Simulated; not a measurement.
# NaLi (lithium sodium) at 6 levels

We compute a comparison of 6 runs (HF/STO-3G, B2PLYP/STO-3G, CAM-B3LYP/STO-3G, wB97X/STO-3G, MP2/STO-3G, CCSDT(Q)/STO-3G) of NaLi (lithium sodium). 

The results are computed with an electronic-structure code.

24 further runs of the same task are left out: 24 set aside as unsound or not needed.

## 1. The structure to begin with

NaLi has 2 atoms, charge 0, and is taken as a singlet. As SMILES, `[Li][Na]`. The Na2–Li1 distance was set to 4.215 Å, away from the relaxed value.

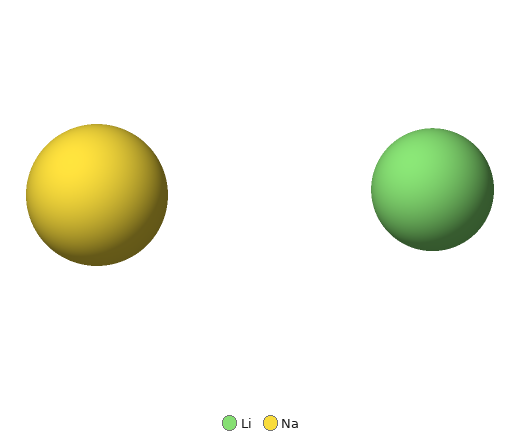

The structure, seen from a chosen angle (lithium green, sodium yellow).

## 2. A single-point energy at HF/STO-3G (run 1)

Input file in.yaml:

```yaml
crystal:
  periodic: [false, false, false]
  atoms:
    - symbol: Li
      position_ang: [0.000000, 0.000000, -1.405000]
    - symbol: Na
      position_ang: [0.000000, 0.000000, 2.810000]
basis:
  gaussian:
    orbitals: STO-3G
hamiltonian:
  xc: hf
accuracy: high
```

Launch:

```console
$ dft run in.yaml --threads 1 --pin off --max-ram 2610MiB --events-out events.jsonl --progress --plain --runs-dir runs
```

What it wrote:

```text
Warning: RAYON_NUM_THREADS=1 ignored (pool sized by the plan → 1); use --threads N
Functional definition: HF
  name "HF"
  exchange = exact_x
  correlation = 0
209 factors; integrals over basis functions are off by at most 8.5e-9 eV
mean field evaluation 1: about -4547.5358 eV, gradient 1.2e1 eV
mean field evaluation 2: about -4547.5361 eV, gradient 1.2e1 eV
mean field evaluation 4: about -4548.0393 eV, gradient 6.7e-1 eV
mean field evaluation 8: about -4548.0468 eV, gradient 1.1e-3 eV
mean field evaluation 16: about -4526.9597 eV, gradient 1.9e1 eV
mean field -4548.04675443 eV, -167.1376354485 hartree, gradient 6.1e-9 eV, S^2 0.000000; 0 other end points of the search recorded, 0 dependent functions left out
reference -4548.04675443 eV, -167.1376354485 hartree; 7, 7 occupied and 7, 7 virtual orbitals, 209 factors
Total energy: -4548.04675443 eV, -167.1376354485 hartree
```

Wall time 0.08 s (1 thread of Arm Neoverse V1, shared host).

## 3. A single-point energy at B2PLYP/STO-3G (run 2)

Input file molecule.yaml:

```yaml
crystal:
  periodic: [false, false, false]
  atoms:
    - {symbol: Li, position_ang: [0.000000, 0.000000, -1.405000]}
    - {symbol: Na, position_ang: [0.000000, 0.000000, 2.810000]}
basis:
  gaussian: {orbitals: STO-3G}
total_charge: 0
hamiltonian: {xc: {name: B2PLYP}}
correlation: {frozen_orbitals: {Li: 0, Na: 1}}
accuracy: high
```

Launch:

```console
$ dft run molecule.yaml --threads 1 --pin off --max-ram 2610MiB --events-out events.jsonl --progress --plain --runs-dir runs
```

What it wrote (excerpt; [...] marks lines left out):

```text
Warning: RAYON_NUM_THREADS=1 ignored (pool sized by the plan → 1); use --threads N
Functional definition: B2PLYP
  name "B2PLYP"
[...]
209 factors; integrals over basis functions are off by at most 8.5e-9 eV
[...]
mean field -4556.88258985 eV, -167.4623464111 hartree, gradient 5.7e-8 eV, S^2 0.000000; 0 other end points of the search recorded, 0 dependent functions left out
1 core orbitals not correlated: weight in the atoms' cores, before any rotation towards them, 1.000 or more for the frozen orbitals, at most 0.000 for the correlated occupied ones
reference -4556.88260865 eV, -167.4623471018 hartree; 6, 6 occupied and 7, 7 virtual orbitals, 209 factors
second order -1.95323113 eV of doubles, -0.00000000 eV of singles
Total energy: -4557.40998105 eV, -167.4817276803 hartree
```

Run time: 1.1 s. Hardware: 1 thread of Arm Neoverse V1, shared host; peak memory 0.1 GiB.

Runs 3 to 4 aren't shown in full; the table further down has their settings and results.

## 4. The energy at MP2/STO-3G (run 5)

Input file input.yaml:

```yaml
crystal:
  periodic: [false, false, false]
  atoms:
    - {symbol: Li, position_ang: [0.000000, 0.000000, -1.405000]}
    - {symbol: Na, position_ang: [0.000000, 0.000000, 2.810000]}
basis:
  gaussian:
    orbitals: STO-3G
total_charge: 0
correlation:
  method: mp2
  frozen_orbitals: {Li: 0, Na: 1}
accuracy: high
```

Launch:

```console
$ dft run input.yaml --threads 1 --pin off --max-ram 2610MiB --events-out events.jsonl --progress --plain --runs-dir runs
```

What it wrote:

```text
Warning: RAYON_NUM_THREADS=1 ignored (pool sized by the plan → 1); use --threads N
[... 4 set-up lines as earlier in the session ...]
209 factors; integrals over basis functions are off by at most 8.5e-9 eV
mean field evaluation 1: about -4547.5358 eV, gradient 1.2e1 eV
mean field evaluation 2: about -4547.5361 eV, gradient 1.2e1 eV
mean field evaluation 4: about -4548.0393 eV, gradient 6.7e-1 eV
mean field evaluation 8: about -4548.0468 eV, gradient 1.1e-3 eV
mean field evaluation 16: about -4541.0077 eV, gradient 7.1e0 eV
mean field -4548.04675443 eV, -167.1376354485 hartree, gradient 6.1e-9 eV, S^2 0.000000; 1 other end points of the search recorded, 0 dependent functions left out; unrestricted orbitals would lower it
1 core orbitals not correlated: weight in the atoms' cores, before any rotation towards them, 1.000 or more for the frozen orbitals, at most 0.000 for the correlated occupied ones
reference -4548.04675443 eV, -167.1376354485 hartree; 6, 6 occupied and 7, 7 virtual orbitals, 209 factors
second order -1.48774569 eV of doubles, -0.00000000 eV of singles
Total energy: -4549.53450012 eV, -167.1923090941 hartree
```

It took 0.08 s on 1 thread of Arm Neoverse V1, shared host.

## 5. A single-point energy at CCSDT(Q)/STO-3G (run 6)

Input file job.yaml:

```yaml
basis:
  gaussian: {orbitals: STO-3G}
crystal:
  periodic: [false, false, false]
  atoms:
    - {symbol: Li, position_ang: [0.000000, 0.000000, -1.405000]}
    - {symbol: Na, position_ang: [0.000000, 0.000000, 2.810000]}
correlation: {method: ccsdt_q, frozen_orbitals: {Li: 0, Na: 1}}
scf: {omitted_lower_state_checks: [cluster_reference, increment]}
accuracy: high
```

Launch:

```console
$ dft run job.yaml --threads 1 --pin off --max-ram 2610MiB --events-out events.jsonl --progress --plain --runs-dir runs
```

What it wrote (excerpt; [...] marks lines left out):

```text
Warning: RAYON_NUM_THREADS=1 ignored (pool sized by the plan → 1); use --threads N
[... 2 set-up lines as earlier in the session ...]
[...]
209 factors; integrals over basis functions are off by at most 8.5e-9 eV
[...]
mean field -4548.04675443 eV, -167.1376354485 hartree, gradient 6.1e-9 eV, S^2 0.000000; 1 other end points of the search recorded, 0 dependent functions left out; unrestricted orbitals would lower it
1 core orbitals not correlated: weight in the atoms' cores, before any rotation towards them, 1.000 or more for the frozen orbitals, at most 0.000 for the correlated occupied ones
reference -4548.04675443 eV, -167.1376354485 hartree; 6, 6 occupied and 7, 7 virtual orbitals, 209 factors
second order -1.48774569 eV of doubles, -0.00000000 eV of singles
cycle   1  -1.71696347 eV  change   -2.3e-1 eV  update   9.5e-2
[...]
cycle  21  -2.07317652 eV  change   6.1e-10 eV  update  2.6e-10
perturbative correction 0.00418589 eV, 0.0001538285 hartree
Total energy: -4550.11574506 eV, -167.2136694518 hartree
Checks for a lower state left out: cluster_reference, increment
```

It took 0.75 s on 1 thread of Arm Neoverse V1, shared host.

## 6. All runs side by side

```csv
run,level,frozen core orbitals,energy (Eh),wall time
1,HF/STO-3G,–,-167.137635,0.08 s
2,B2PLYP/STO-3G,1,-167.481728,1.1 s
3,CAM-B3LYP/STO-3G,–,-167.553088,0.99 s
4,wB97X/STO-3G,–,-167.579271,4.5 s
5,MP2/STO-3G,1,-167.192309,0.08 s
6,CCSDT(Q)/STO-3G,1,-167.213669,0.75 s
```

## 7. Summary of results

```
                                         quantity          value
                              run 6: total energy  -167.21367 Eh
run 6: correlation energy (1 core orbital frozen)      -76.0 mEh
                             run 6: T1 diagnostic          0.019
```

What this shows: Below the HF energy at the same shape and in the same basis (STO-3G): MP2 -54.7 mEh; CCSDT(Q) -76.0 mEh. Totals of different functionals can't be ranked against each other. In runs 5, 6 the log says that unrestricted orbitals would lower the reference, so the values rest on an unstable closed-shell determinant (other closed-shell runs at this shape may share the fault). In runs 1, 2, 3, 4, 5, 6 the basis is minimal, so the values are rough. All runs together took 7.5 s, the longest 4.5 s.
